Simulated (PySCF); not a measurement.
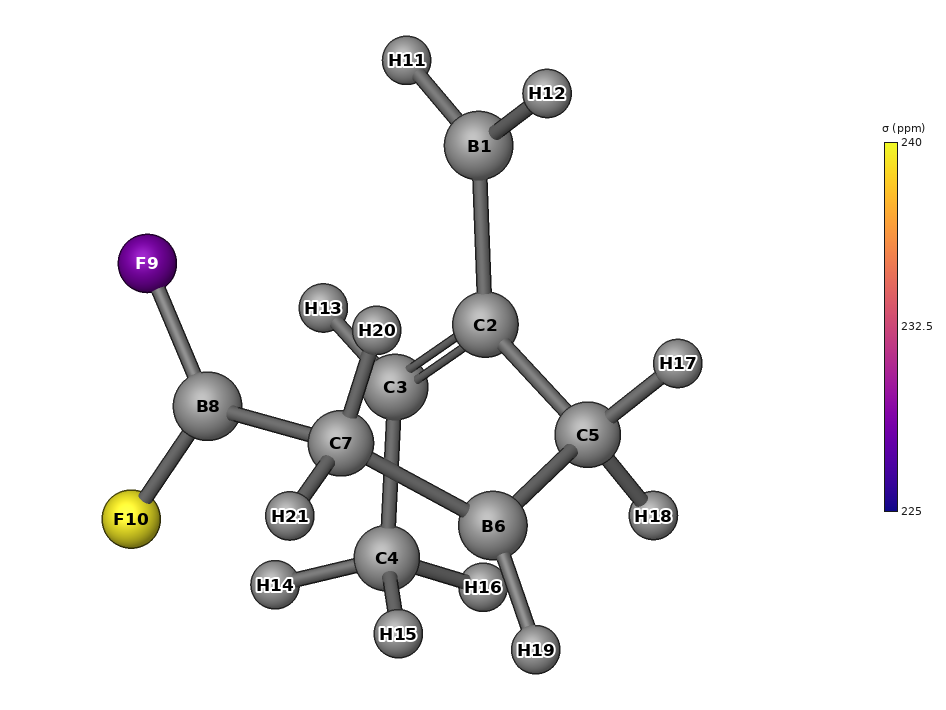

Atoms are coloured by their isotropic NMR shieldings (F only, the others grey). Computed geometry: GFN2-xTB optimisation. No frequency run is at hand to confirm it as a minimum. Method: GIAO PBE0/pcSseg-1 NMR shielding, non-relativistic, gas phase (PySCF 2.14.0).

Give the isotropic NMR shieldings of the F atoms atom by atom.

```csv
atom,σ (ppm)
F9,228.6
F10,239.5
```

The geometry is semi-empirical. Around B such bond lengths and angles can be off by a tenth of an ångström or more and by several degrees, and values that hang on the shape move with them.

Cost: the PBE0/pcSseg-1 NMR shielding run behind this (21 atoms in its input) took 46 s on one thread of Arm Neoverse V2, with a peak memory of 1 GiB. The host was shared with other jobs, which can slow a run.
